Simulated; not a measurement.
BN2H5S: several calculations on one system

## 1. Relaxation

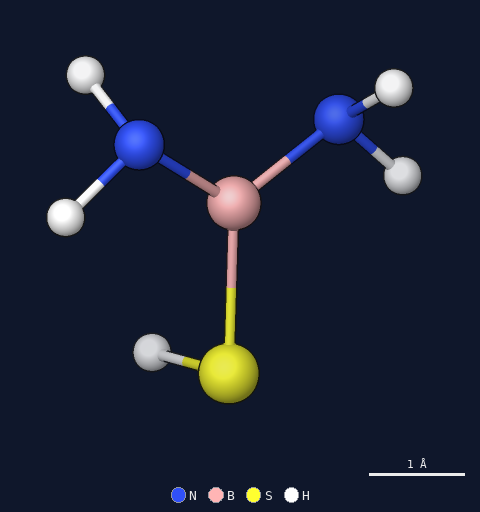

Starting structure of BN2H5S (coarse preliminary run). A ball-and-stick model, seen at a tilt.

The calculation used an electronic-structure code, RKS PBE-D4/def2-SVP.

Input file:
```yaml
crystal:
  periodic: [false, false, false]
  atoms:
    - {symbol: N, position_ang: [0.474300, 1.227600, -0.659500]}
    - {symbol: B, position_ang: [0.090100, 0.015000, 0.124600]}
    - {symbol: N, position_ang: [0.587700, -1.331300, -0.354800]}
    - {symbol: S, position_ang: [-0.895900, 0.146300, 1.677200]}
    - {symbol: H, position_ang: [-0.005400, 1.150200, -1.632400]}
    - {symbol: H, position_ang: [-0.053600, 2.096000, -0.215300]}
    - {symbol: H, position_ang: [0.340800, -2.051600, 0.354000]}
    - {symbol: H, position_ang: [1.701300, -1.270300, -0.296600]}
    - {symbol: H, position_ang: [-2.150800, -0.028300, 0.985500]}
basis:
  gaussian: {orbitals: def2-SVP}
hamiltonian: {xc: pbe, dispersion: d4}
relax: {f_tol: 0.03, max_steps: 250}
```

Question: What does the optimiser find from here?

Answer: The largest move after the best rigid fit is that of H9, 0.79 Å. Largest moves by element: H 0.79 Å, S 0.47 Å, N 0.47 Å, B 0.17 Å. Some distances before and after: N3–H8 1.117 → 1.019 Å, N1–H6 1.109 → 1.017 Å, B2–N3 1.513 → 1.421 Å, S4–H9 1.444 → 1.360 Å. Bond angles that change, for instance: B2–N3–H8 105.2° → 123.5°, B2–N1–H5 107.4° → 122.8°, B2–N1–H6 107.6° → 122.8°. Among other motions, groups turn about B2–S4 by about 70°. The optimiser took 11 steps.

The structure at the end:

```xyz
9

N     0.0354    1.0722   -0.6418
B    -0.0174   -0.1079    0.1518
N     0.7998   -1.2432   -0.1006
S    -1.1708   -0.2253    1.6076
H     0.6280    1.1569   -1.4667
H    -0.3752    1.9540   -0.3451
H     0.6555   -2.1367    0.3639
H     1.5746   -1.2423   -0.7618
H    -2.0414    0.7261    1.1755
```

After the run, drawn alike:

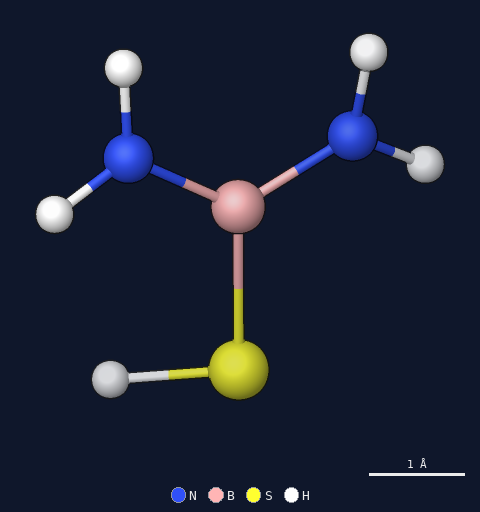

## 2. Relaxation

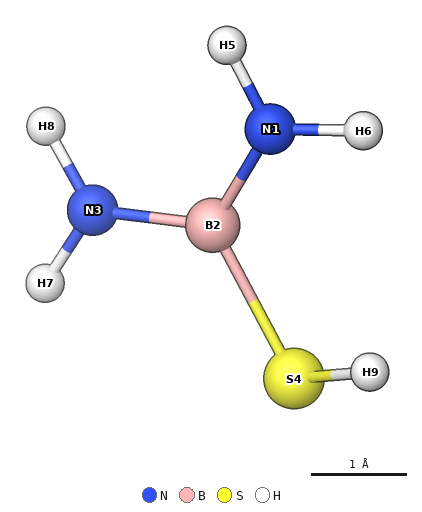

This is the input geometry for a relaxation of BN₂H₅S. The picture is a ball-and-stick view, seen at a tilt.

The calculation used RKS PBE0-D4/def2-TZVP.

The input:
```yaml
crystal:
  periodic: [false, false, false]
  atoms:
    - {symbol: N, position_ang: [0.026968, 1.066492, -0.651534]}
    - {symbol: B, position_ang: [-0.015879, -0.106646, 0.152902]}
    - {symbol: N, position_ang: [0.802961, -1.241547, -0.095790]}
    - {symbol: S, position_ang: [-1.157483, -0.214607, 1.618735]}
    - {symbol: H, position_ang: [0.612809, 1.145644, -1.481832]}
    - {symbol: H, position_ang: [-0.384059, 1.949628, -0.359517]}
    - {symbol: H, position_ang: [0.665089, -2.131341, 0.377792]}
    - {symbol: H, position_ang: [1.572512, -1.244211, -0.763020]}
    - {symbol: H, position_ang: [-2.034419, 0.730189, 1.184963]}
basis:
  gaussian: {orbitals: def2-TZVP}
hamiltonian: {xc: pbe0, dispersion: d4}
relax: {f_tol: 0.005, max_steps: 200}
```

Q: Predict the outcome.

A: H9 moves most after the best rigid fit: 0.12 Å. By element the largest moves are H 0.12 Å, S 0.10 Å, N 0.02 Å, B 0.02 Å. Near-neighbour distances that change, for instance: S4–H9 1.360 → 1.340 Å, B2–S4 1.861 → 1.844 Å, N1–H5 1.019 → 1.004 Å, B2–N3 1.421 → 1.411 Å. After 7 accepted moves (9 points after the start) the energy has fallen by 3.49 kJ/mol. The largest force component goes from 0.58 to 0.0024 eV/Å. The line search rejected the trial steps at points 3, 6 of the run, counted from 0. The run took about 70 core-seconds on a shared host.

The structure at the end:

```xyz
9

N     0.0432    1.0564   -0.6363
B    -0.0276   -0.1183    0.1422
N     0.8007   -1.2344   -0.0990
S    -1.2089   -0.2630    1.5514
H     0.6535    1.1492   -1.4287
H    -0.4539    1.8963   -0.4092
H     0.6972   -2.1035    0.3905
H     1.5433   -1.2342   -0.7744
H    -1.9590    0.8052    1.2463
```

The end point in the same view:

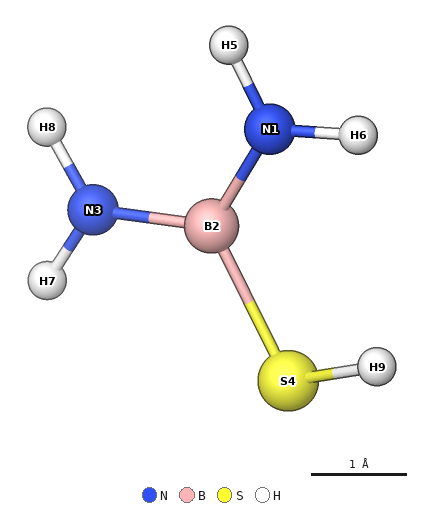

## 3. Distortion

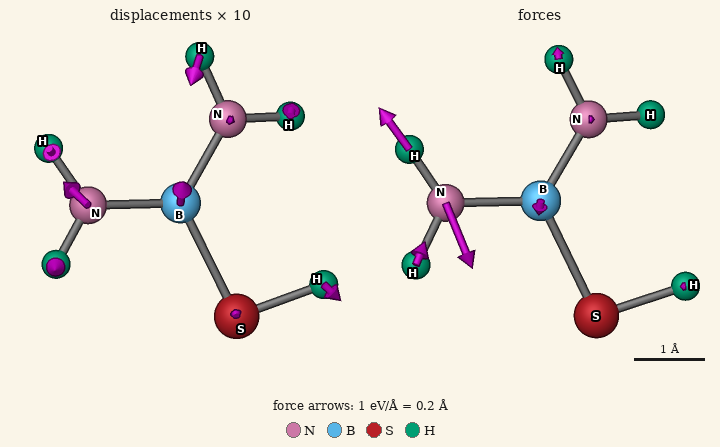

Left: BN$_{2}$H$_{5}$S, with purple arrows for the displacements applied to it. Right: the displaced structure with the computed forces. The picture is a ball-and-stick view, seen at a tilt.

Theory: RKS PBE0-D4/def2-TZVPP.

Question: How do the forces relate to the distortion?

Answer: All atoms are moved at random (σ = 0.06 Å) from the PBE0-D4/def2-TZVP minimum. It costs 5.53 kcal/mol. The largest force is 5.2 eV/Å, on an N atom. The forces point partly back along the displacements (cosine −0.54). At other levels of theory the same distortion costs 5.57 kcal/mol (RKS PBE-D4/def2-TZVPP), 5.50 kcal/mol (RKS r2SCAN-D4/def2-TZVPP), 5.52 kcal/mol (RKS wB97M-V/def2-TZVPP), 5.57 kcal/mol (RHF-CCSD(T), frozen core/def2-TZVPP). Some distances before and after: H–N 1.003 → 0.938 to 1.050 Å, B–S 1.844 → 1.870 Å, B–N 1.411 → 1.394 to 1.420 Å, H–S 1.340 → 1.356 Å. Among the angles between lasting bonds that change: B–N–H 122.9° → 118.2°, B–N–H 123.2° → 126.4°.
